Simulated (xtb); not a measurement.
# Molecular dynamics of Si₂H₄SF₂ (part 1 of 3)

System: Si₂H₄SF₂.
Method: GFN1-xTB (xtb 6.7.1).

The geometry comes from this level: PBE0-D4/def2-TZVP.

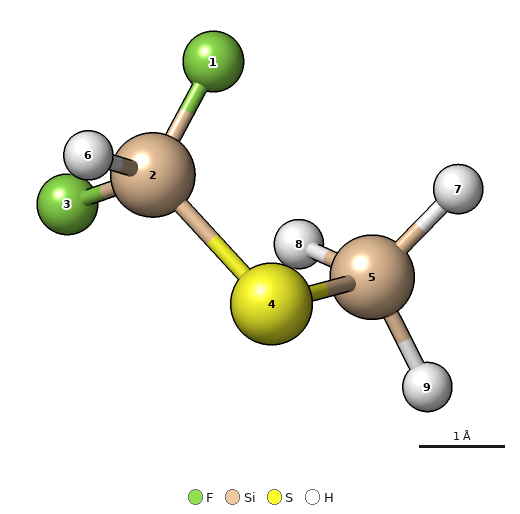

Figure 1. The starting structure (ball-and-stick view, seen at a tilt; atoms are numbered from 1 in the order of the input).

**Input (struc.sdf)**
```

     RDKit          3D

  9  8  0  0  0  0  0  0  0  0999 V2000
   -0.0573    1.5864   -1.2412 F   0  0  0  0  0  0  0  0  0  0  0  0
   -1.0296    0.3320   -1.1973 Si  0  0  0  0  0  4  0  0  0  0  0  0
   -0.3865   -0.7371   -2.1747 F   0  0  0  0  0  0  0  0  0  0  0  0
   -1.1984   -0.4079    0.7590 S   0  0  0  0  0  0  0  0  0  0  0  0
    0.8867   -0.3523    1.3066 Si  0  0  0  0  0  4  0  0  0  0  0  0
   -2.3521    0.7108   -1.7156 H   0  0  0  0  0  0  0  0  0  0  0  0
    1.2523    0.9950    1.8012 H   0  0  0  0  0  0  0  0  0  0  0  0
    1.7269   -0.7167    0.1416 H   0  0  0  0  0  0  0  0  0  0  0  0
    1.0318   -1.3525    2.3894 H   0  0  0  0  0  0  0  0  0  0  0  0
  2  1  1  0
  3  2  1  0
  4  2  1  0
  5  4  1  0
  6  2  1  0
  7  5  1  0
  8  5  1  0
  9  5  1  0
M  END
$$$$
```

**File input.inp**
```
$md
   temp=400
   time=0.3
   step=1
   dump=15
   hmass=1
   shake=0
   sccacc=2
$end
```

Launch command:
```bash
xtb struc.sdf --gfn 1 -I input.inp --omd --chrg 0 --parallel 1 > out.txt 2> xtb.err
```

**What the program printed**
```
* xtb version 6.7.1
   ID    Z sym.   atoms
    1    9 F      1, 3
    2   14 Si     2, 5
    3   16 S      4
    4    1 H      6-9

           -------------------------------------------------
          |                Calculation Setup                |
           -------------------------------------------------

          program call               : xtb struc.sdf --gfn 1 -I input.inp --omd --chrg 0 --parallel 1
          coordinate file            : struc.sdf
          omp threads                :                     1

           -------------------------------------------------
          |                 G F N 1 - x T B                 |
           -------------------------------------------------

      * Hamiltonian:
        H0-scaling (s, p, d)           1.850000    2.250000    2.000000
        zeta-weighting                 0.000000
      * Dispersion:
        s8                             2.400000
        a1                             0.630000
        a2                             5.000000
        s9                             0.000000
      * Repulsion:
        kExp                           1.500000
        rExp                           1.000000
      * Coulomb:
        alpha                          2.000000
        third order                    atomic
        anisotropic                    false
      * Halogen bond correction:
        rad-scale                      1.300000
        damping                        0.440000

          ...................................................
          :                      SETUP                      :
          :.................................................:
          :  # basis functions                  46          :
          :  # atomic orbitals                  43          :
          :  # shells                           21          :
          :  # electrons                        32          :
          :  # halogen bonds                     0          :
          :  max. iterations                   250          :
          :  Hamiltonian                  GFN1-xTB          :
          :  restarted?                      false          :
          :  GBSA solvation                  false          :
          :  PC potential                    false          :
          :  electronic temp.          300.0000000     K    :
          :  accuracy                    1.0000000          :
          :  -> integral cutoff          0.2500000E+02      :
          :  -> integral neglect         0.1000000E-07      :
          :  -> SCF convergence          0.1000000E-05 Eh   :
          :  -> wf. convergence          0.2000000E-04 e    :
          :  Broyden damping             0.4000000          :
          :  net charge                          0          :
          :  unpaired electrons                  0          :
          ...................................................

 iter      E             dE          RMSdq      gap      omega  full diag
   1    -20.1699906 -0.201700E+02  0.668E+00    6.01       0.0  T
   2    -20.1832733 -0.132827E-01  0.379E+00    6.27       1.0  T
   3    -20.1835768 -0.303487E-03  0.604E-01    6.09       1.0  T
   4    -20.1852520 -0.167521E-02  0.257E-01    6.34       1.0  T
   5    -20.1856374 -0.385416E-03  0.708E-02    6.27       1.0  T
   6    -20.1856648 -0.273362E-04  0.303E-02    6.25       1.1  T
   7    -20.1856653 -0.533944E-06  0.213E-02    6.25       1.6  T
   8    -20.1856702 -0.495574E-05  0.198E-03    6.25      16.8  T
   9    -20.1856702  0.164830E-07  0.158E-03    6.25      21.1  T
  10    -20.1856703 -0.228148E-07  0.209E-04    6.25     159.8  T
  11    -20.1856703 -0.431147E-09  0.122E-05    6.25    2722.1  T
  12    -20.1856703 -0.229861E-11  0.272E-06    6.25   12261.2  T

   *** convergence criteria satisfied after 12 iterations ***

         #    Occupation            Energy/Eh            Energy/eV
      -------------------------------------------------------------
         1        2.0000           -0.8554820             -23.2789
       ...           ...                  ...                  ...
        10        2.0000           -0.5261842             -14.3182
        11        2.0000           -0.5116346             -13.9223
        12        2.0000           -0.4691534             -12.7663
        13        2.0000           -0.4672403             -12.7143
        14        2.0000           -0.4566122             -12.4250
        15        2.0000           -0.4467416             -12.1565
        16        2.0000           -0.4325086             -11.7692 (HOMO)
        17                         -0.2026940              -5.5156 (LUMO)
        18                         -0.1785943              -4.8598
        19                         -0.1754872              -4.7752
        20                         -0.1439493              -3.9171
        21                         -0.1329781              -3.6185
       ...                                ...                  ...
        43                          1.4754392              40.1487
      -------------------------------------------------------------
                  HL-Gap            0.2298146 Eh            6.2536 eV
             Fermi-level           -0.3176013 Eh           -8.6424 eV

 SCC (total)                   0 d,  0 h,  0 min,  0.016 sec
 SCC setup                      ...        0 min,  0.000 sec (  0.591%)
 Dispersion                     ...        0 min,  0.000 sec (  0.232%)
 classical contributions        ...        0 min,  0.000 sec (  0.106%)
 integral evaluation            ...        0 min,  0.004 sec ( 23.541%)
 iterations                     ...        0 min,  0.005 sec ( 32.485%)
 molecular gradient             ...        0 min,  0.007 sec ( 41.710%)
 printout                       ...        0 min,  0.000 sec (  1.262%)

         :::::::::::::::::::::::::::::::::::::::::::::::::::::
         ::                     SUMMARY                     ::
         :::::::::::::::::::::::::::::::::::::::::::::::::::::
         :: total energy             -20.107900435536 Eh    ::
         :: gradient norm              0.035499507052 Eh/a0 ::
         :: HOMO-LUMO gap              6.253572844570 eV    ::
         ::.................................................::
         :: SCC energy               -20.185670250981 Eh    ::
         :: -> electrostatic           0.027458935793 Eh    ::
         :: repulsion energy           0.081265983920 Eh    ::
         :: dispersion energy         -0.003496168475 Eh    ::
         :: halogen bond corr.         0.000000000000 Eh    ::
         :: add. restraining           0.000000000000 Eh    ::
         :: total charge               0.000000000000 e     ::
         :::::::::::::::::::::::::::::::::::::::::::::::::::::

      -----------------------------------------------------------
     |                   =====================                   |
     |                        A N C O P T                        |
     |                   =====================                   |
     |               Approximate Normal Coordinate               |
     |                Rational Function Optimizer                |
      -----------------------------------------------------------
      -----------------------------------------------------------
     |                   =====================                   |
     |                        A N C O P T                        |
     |                   =====================                   |
     |               Approximate Normal Coordinate               |
     |                Rational Function Optimizer                |
      -----------------------------------------------------------

          ...................................................
          :                      SETUP                      :
          :.................................................:
          :   optimization level             loose          :
          :   max. optcycles                   200          :
          :   ANC micro-cycles                  20          :
          :   degrees of freedom                21          :
          :.................................................:
          :   RF solver                   davidson          :
          :   write xtbopt.log                true          :
          :   linear?                        false          :
          :   energy convergence         0.5000000E-04 Eh   :
          :   grad. convergence          0.4000000E-02 Eh/α :
          :   maxmium RF displ.          1.0000000          :
          :   Hlow (freq-cutoff)         0.1000000E-01      :
          :   Hmax (freq-cutoff)         5.0000000          :
          :   S6 in model hess.         20.0000000          :
          ...................................................

generating ANC from exact Hessian ...
Using Lindh-Hessian (1995)
 Shifting diagonal of input Hessian by    1.0609443883873996E-002
 Lowest  eigenvalues of input Hessian
    0.010000    0.010159    0.000000    0.000000    0.010398    0.000000
    0.000000    0.000000    0.000000    0.014637    0.015871    0.019161
    0.028253    0.030811    0.030928    0.035802    0.067845    0.080467
 Highest eigenvalues
    0.360744    0.520519    0.554290    0.555722    1.586240    1.915386

........................................................................
.............................. CYCLE    1 ..............................
........................................................................

 iter      E             dE          RMSdq      gap      omega  full diag
   1    -20.1856703 -0.201857E+02  0.118E-06    6.25       0.0  T
   2    -20.1856703  0.177636E-13  0.575E-07    6.25   57959.9  T
   3    -20.1856703 -0.461853E-13  0.186E-07    6.25  100000.0  T
     SCC iter.                  ...        0 min,  0.002 sec
     gradient                   ...        0 min,  0.007 sec
 * total energy  :   -20.1079004 Eh     change       -0.1101341E-12 Eh
   gradient norm :     0.0354961 Eh/α   predicted     0.0000000E+00 (-100.00%)
   displ. norm   :     0.2932711 α      lambda       -0.7381809E-02
   maximum displ.:     0.1457188 α      in ANC's #2, #13, #14, ...

........................................................................
.............................. CYCLE    2 ..............................
........................................................................

 iter      E             dE          RMSdq      gap      omega  full diag
   1    -20.2009925 -0.202010E+02  0.320E-01    6.51       0.0  T
   2    -20.2017115 -0.719048E-03  0.139E-01    6.64       1.0  T
   3    -20.2018548 -0.143240E-03  0.713E-02    6.60       1.0  T
   4    -20.2018600 -0.522810E-05  0.107E-02    6.60       3.1  T
   5    -20.2018603 -0.294419E-06  0.556E-03    6.60       6.0  T
   6    -20.2018606 -0.308250E-06  0.195E-03    6.60      17.1  T
   7    -20.2018606 -0.367990E-08  0.811E-04    6.60      41.1  T
   8    -20.2018606 -0.297256E-08  0.696E-05    6.60     479.3  T
   9    -20.2018606 -0.126725E-10  0.118E-05    6.60    2815.1  T
     SCC iter.                  ...        0 min,  0.004 sec
     gradient                   ...        0 min,  0.007 sec
 * total energy  :   -20.1111681 Eh     change       -0.3267691E-02 Eh
   gradient norm :     0.0242486 Eh/α   predicted    -0.4008350E-02 (  22.67%)
   displ. norm   :     0.2997623 α      lambda       -0.2327458E-02
   maximum displ.:     0.2538689 α      in ANC's #2, #3, #16, ...

........................................................................
.............................. CYCLE    3 ..............................
........................................................................

 iter      E             dE          RMSdq      gap      omega  full diag
   1    -20.2028864 -0.202029E+02  0.104E-01    6.46       0.0  T
   2    -20.2029816 -0.951876E-04  0.461E-02    6.41       1.0  T
   3    -20.2029977 -0.160992E-04  0.190E-02    6.43       1.8  T
   4    -20.2029982 -0.493679E-06  0.440E-03    6.43       7.6  T
   5    -20.2029982 -0.196023E-07  0.103E-03    6.43      32.5  T
   6    -20.2029982 -0.161234E-08  0.259E-04    6.43     128.7  T
   7    -20.2029982 -0.526761E-10  0.342E-05    6.43     975.1  T
   8    -20.2029982 -0.472511E-12  0.138E-05    6.43    2417.0  T
     SCC iter.                  ...        0 min,  0.003 sec
     gradient                   ...        0 min,  0.007 sec
 * total energy  :   -20.1126625 Eh     change       -0.1494330E-02 Eh
   gradient norm :     0.0060884 Eh/α   predicted    -0.1268303E-02 ( -15.13%)
   displ. norm   :     0.3349547 α      lambda       -0.1028063E-02
   maximum displ.:     0.2569105 α      in ANC's #2, #3, #4, ...

........................................................................
.............................. CYCLE    4 ..............................
........................................................................

 iter      E             dE          RMSdq      gap      omega  full diag
   1    -20.2043337 -0.202043E+02  0.232E-02    6.39       0.0  T
   2    -20.2043394 -0.561148E-05  0.138E-02    6.39       2.4  T
   3    -20.2043407 -0.139080E-05  0.776E-03    6.39       4.3  T
   4    -20.2043410 -0.263767E-06  0.258E-03    6.39      12.9  T
   5    -20.2043410 -0.255914E-08  0.662E-04    6.39      50.3  T
   6    -20.2043410 -0.351774E-08  0.340E-04    6.39      98.0  T
   7    -20.2043410 -0.482277E-09  0.102E-04    6.39     327.9  T
   8    -20.2043410 -0.102105E-10  0.739E-06    6.39    4509.1  T
     SCC iter.                  ...        0 min,  0.003 sec
     gradient                   ...        0 min,  0.007 sec
 * total energy  :   -20.1135259 Eh     change       -0.8634648E-03 Eh
   gradient norm :     0.0089930 Eh/α   predicted    -0.5717041E-03 ( -33.79%)
   displ. norm   :     0.4254211 α      lambda       -0.1065273E-02
   maximum displ.:     0.3197498 α      in ANC's #2, #3, #4, ...

........................................................................
.............................. CYCLE    5 ..............................
........................................................................
```

The xtb run behind this (9 atoms in its input) took 4.4 s (wall time) on one thread of Intel Xeon Platinum 8259CL (Skylake/Cascade Lake). The host was shared with other jobs.
